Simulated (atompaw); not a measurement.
# Ca: generating and testing a PAW (atompaw) potential

Aim: build the potential from the settings below, then test how well it stands in for the atom: scattering, ghost states and the plane-wave cutoff that it needs.

The numbers are computed with atompaw 4.2.0.5 (PBE, scalar-relativistic, spin-unpolarised reference atom).

## 1. Settings

The settings as typed:

| Property | Result |
| --- | --- |
| element | calcium (Ca, Z = 20) |
| type | PAW |
| frozen core | [Ne] |
| valence charge | 10 |
| reference configuration | 3s2 3p6 3d0 4s0 4p0 (charge +2) |
| partial waves | 3s (bound); 4s (bound, empty); 3p (bound); 4p (bound, empty); 3d (bound, empty); 3d channel at -0.15 Ry |
| local potential | troulliermartins scheme with l = 3 at 0.5 Ry, radius 2.05 bohr |
| core correction | smooth core density matched at 1.90 bohr |
| augmentation charge | besselshape compensation charge, radius 1.85 bohr; PAW radius 2.30 bohr; waves and projectors: bloechl |

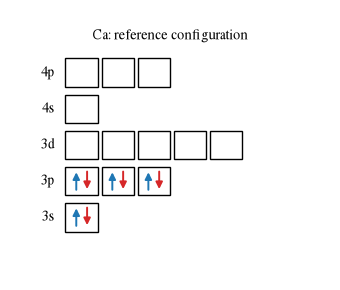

The outer shells as boxes. The arrows follow Hund's rule for the drawing; the calculation itself is spin-unpolarised.

The nodes and maxima of the atom's own shells, from an earlier all-electron run, set the scale for the radii.

All-electron outer shells of the reference configuration (PBE, scalar-relativistic, ld1.x):

```tsv
shell	level (eV)	outermost node (bohr)	outermost maximum (bohr)
2p	-350.20	–	0.25
3s	-62.24	0.45	0.99
3p	-43.06	0.42	1.04
3d	-15.93	–	1.21
4s	-14.54	1.40	2.87
4p	-10.66	1.56	3.33
4f	-3.61	–	6.97
```

## 2. Generating the potential

The input, Ca.input:

```
Ca 20
GGA-PBE scalarrelativistic loggrid 1500 logderivrange -7 5 301
4 4 3 0 0 0
4 0 0
4 1 0
3 2 0
0 0 0
c
c
v
v
c
v
v
v
2
2.30 1.85 2.05 1.90
n
n
y
-0.15
n
bloechl besselshape
3 0.5 troulliermartins
PWSCFOUT
UPFDX 0.0125d0 UPFXMIN -7.d0 UPFZMESH 20.d0
END
```

Command:

```console
$ atompaw < Ca.input > Ca.log
```

The output, the file Ca (summary file):

```text
 Completed calculations for Ca (AE)

 Exchange-correlation type: GGA, Perdew-Burke-Ernzerhof

 Radial integration grid is logarithmic 
 r0 =   4.0659520E-04 h =   8.1319041E-03   n =      1500 rmax =   8.0000000E+01

 Scalar relativistic calculation

 AEatom converged in  22 iterations
   nz     =  20.00
   delta  =       7.487259274162E-17

 All Electron Orbital energies:         
  n  l      occupancy      energy
  1  0      2.0000000E+00 -2.9141959E+02
  2  0      2.0000000E+00 -3.1591773E+01
  3  0      2.0000000E+00 -4.5742630E+00
  4  0      0.0000000E+00 -1.0685151E+00
  2  1      6.0000000E+00 -2.5739486E+01
  3  1      6.0000000E+00 -3.1648290E+00
  4  1      0.0000000E+00 -7.8374725E-01
  3  2      0.0000000E+00 -1.1710785E+00

 Total energy
   Total                    :    -1359.31784313840717

 ---
 Completed calculations for Ca (SC)

 Exchange-correlation type: GGA, Perdew-Burke-Ernzerhof

 Radial integration grid is logarithmic 
 r0 =   4.0659520E-04 h =   8.1319041E-03   n =      1500 rmax =   8.0000000E+01

 Scalar relativistic calculation

 SCatom converged in   1 iterations
   nz     =  20.00
   delta  =       2.490151623945E-17

 Valence Electron Orbital energies:         
  n  l      occupancy      energy
   3  0      2.0000000E+00 -4.5742630E+00
   4  0      0.0000000E+00 -1.0685151E+00
   3  1      6.0000000E+00 -3.1648290E+00
   4  1      0.0000000E+00 -7.8374725E-01
   3  2      0.0000000E+00 -1.1710785E+00

 Total energy
   Total                    :    -1359.31784313841763
   Valence                  :     -132.04865053951028

 PAW parameters: 
       lmax =            2
         rc =    2.3079170139347265     
        irc =         1064
   rc_shape =    1.8528791484216374     
    rc_vloc =    2.0595293629248315     
    rc_core =    1.9141532637893863     
   Vloc: Norm-conserving Troullier-Martins with l= 3;e=   5.0000E-01
   Projector type: Bloechl + Gram-Schmidt ortho.
   Bessel compensation charge shape zeroed at   1.8529E+00

 Number of basis functions     6
 No.   n  nodes  l      Energy         Cp coeff         Occ
  1    3    2    0   -0.4574263E+01 -0.4081136E+01  0.2000000E+01
  2    4    3    0   -0.1068515E+01 -0.6174828E+01  0.0000000E+00
  3    3    1    1   -0.3164829E+01 -0.5635119E+00  0.6000000E+01
  4    4    2    1   -0.7837473E+00 -0.6087029E+00  0.0000000E+00
  5    3    0    2   -0.1171078E+01  0.2561274E+01  0.0000000E+00
  6  999    1    2   -0.1500000E+00  0.3919121E+01  0.0000000E+00

 Eigenvalues of overlap operator (in the basis of projectors):
    1        1.19074596E-01
    2        3.56779806E-01
    3        1.03129944E+00
    4        3.55327344E+00
    5        5.51566466E+00
    6        8.25394840E+00

 Orbital leakage outside PAW augmentation regions
   orb  is_core?  %out_of_sphere
   1 0    T          -0.00
   2 0    T           0.00
   3 0    F           1.54
   4 0    F          82.08
   2 1    T           0.00
   3 1    F           3.86
   4 1    F          89.92
   3 2    F          22.42

 Summary of PAW energies
   Total valence energy     :   -132.04864877951897
   Smooth energy            :     27.96786452519739
   One center               :   -160.01651330471637
   Smooth kinetic           :     28.67956648856219
   Vloc energy              :     -3.96058707909518
   Smooth exch-corr         :    -11.98491119505687
   One-center xc            :    -59.34318822137553
```

Wall time 1 s (1 thread, shared host).

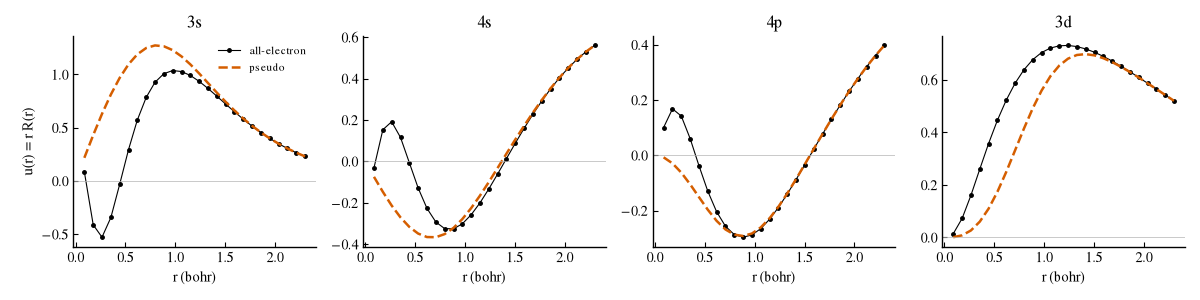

All-electron and pseudo partial waves (3s, 4s, 4p, 3d). The curves join 26 sampled radii, too few to resolve the innermost nodes.

## 3. Logarithmic derivatives

Taken from the files of the generation run. The phase is arctan(r·u′/u) with u = r·R, unwrapped, with energies in Ry. A pole is an energy at which the radial function vanishes at the test radius. The pseudo phase is shifted by a multiple of π to meet the all-electron one at the reference energy. Levels narrower than the energy grid can be missing from the poles. The last column is the largest difference on the grid between −1 and +1 Ry.

| channel | radius (bohr) | reference (Ry) | poles AE | poles PS | window around the reference with phases within 0.05 rad (Ry) | largest difference near zero (rad) |
| --- | --- | --- | --- | --- | --- | --- |
| s | 2.31 | -1.07 | -4.40, 3.83 | -4.40, 3.33 | below 4.1 | 0.015 |
| p | 2.31 | -0.78 | -2.87, 4.76 | -2.87, 4.66 | the whole range | 0.005 |
| d | 2.31 | -1.17 | -0.53 | -0.53 | below 2.1 | 0.001 |

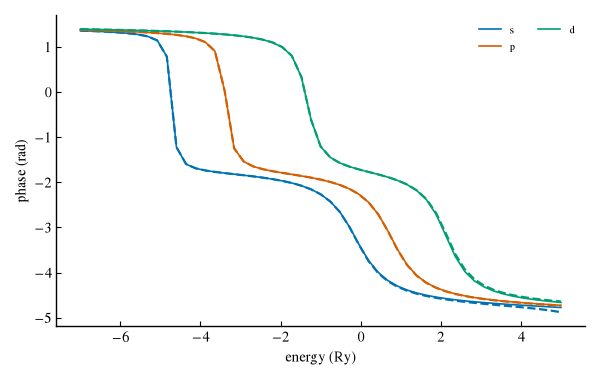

Phases by channel: all-electron solid, pseudo dashed.

## 4. Cutoff and ghost test in a Bessel basis

A separate test, outside the generator: the pseudo-atom's Hamiltonian at the reference potential is diagonalised in spherical Bessel functions j_l(qr) that vanish at 20 bohr, with q² up to the cutoff.

All-electron valence levels (Ry): 3s -4.5743, 4s -1.0685, 3p -3.1648, 4p -0.7837, 3d -1.1711. The lowest levels of each channel (Ry) by cutoff; the last column sums, over occupied levels, occupation times the distance from the level at 400 Ry. A positive value at high cutoff is not a bound level.

```csv
cutoff (Ry),s #1,s #2,p #1,p #2,d #1,f #1,Σ f·Δε (mRy)
8,-4.3647,-1.0467,-2.5729,-0.6836,-0.8187,-0.2650,3970.6
15,-4.5619,-1.0669,-3.0723,-0.7641,-1.0342,-0.2652,580.1
21,-4.5714,-1.0682,-3.1467,-0.7787,-1.1369,-0.2653,114.4
30,-4.5721,-1.0682,-3.1643,-0.7835,-1.1665,-0.2653,7.5
35,-4.5732,-1.0683,-3.1645,-0.7837,-1.1702,-0.2653,4.0
45,-4.5741,-1.0684,-3.1646,-0.7837,-1.1710,-0.2653,1.5
50,-4.5742,-1.0685,-3.1647,-0.7837,-1.1710,-0.2653,0.8
60,-4.5743,-1.0685,-3.1648,-0.7837,-1.1711,-0.2653,0.2
400,-4.5743,-1.0685,-3.1648,-0.7837,-1.1711,-0.2653,0.0
```

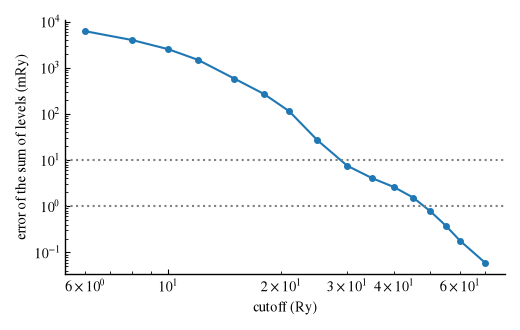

Occupation-weighted error of the valence levels against the cutoff; the dotted lines mark 10 and 1 mRy.

The sum stays within 10 mRy from 30 Ry and within 1 mRy from 50 Ry. The sum leaves out empty levels, which can need more. Ghost test: no level below the all-electron spectrum of its channel (s, p, d, f tested).

## 5. Outcome

| quantity | value |
| --- | --- |
| cutoffs for 10 and 1 mRy, occupied levels | 30 Ry and 50 Ry |
| bound ghosts | none found |
| largest phase difference near zero energy, channels read | 0.015 rad |
| lowest eigenvalue of the overlap (Bessel basis) | 0.571 (s) |
| share of valence orbitals outside the PAW sphere | 3s 2 %, 4s 82 %, 3p 4 %, 4p 90 %, 3d 22 % |
| UPF file | written |

What this shows: The potential is soft on the atom at that tolerance: the looser tolerance needs 30 Ry. The slowest occupied level is 3s: taken alone it needs 40 Ry to come within 1 mRy, against 30 Ry for 3p. The Bessel-basis test finds no level below the valence levels. Near zero energy the phases of the channels with partial waves agree within 0.015 rad. These are tests on the free atom; a crystal test is still owed.
